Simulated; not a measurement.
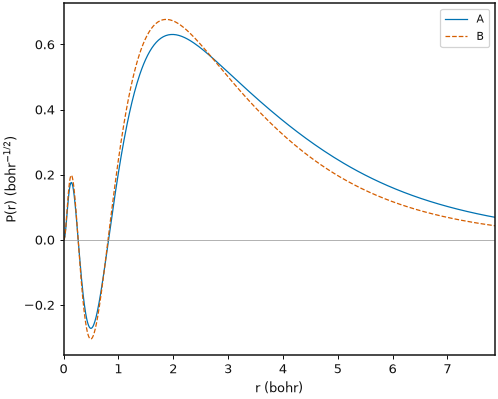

Atomic samarium (Sm) was computed in two configurations: [Xe] 4f4 5d2 6s2 (open shells shared over both j by 2j + 1); [Xe] 4f5 5d1 6s2 (open shells shared over both j by 2j + 1). Theory: Dirac Kohn-Sham, PBE, spin-unpolarised, spherical densities, finite nucleus (computed with the in-house radial solver).

The plot shows P(r) = r R(r) of the 5d3/2 orbital in both runs (large components where relativistic).

> Which curve belongs to which run?

A is [Xe] 4f5 5d1 6s2 (open shells shared over both j by 2j + 1) (⟨r⟩ = 2.81 bohr, eigenvalue −2.89 eV); B is [Xe] 4f4 5d2 6s2 (open shells shared over both j by 2j + 1) (⟨r⟩ = 2.53 bohr, eigenvalue −3.96 eV). The orbital is smaller where the other electrons screen the nucleus less.

Two timed runs behind this took 0.15 s of wall time each, on one thread of Arm Neoverse V2. The hosts were shared, so the times are rough.
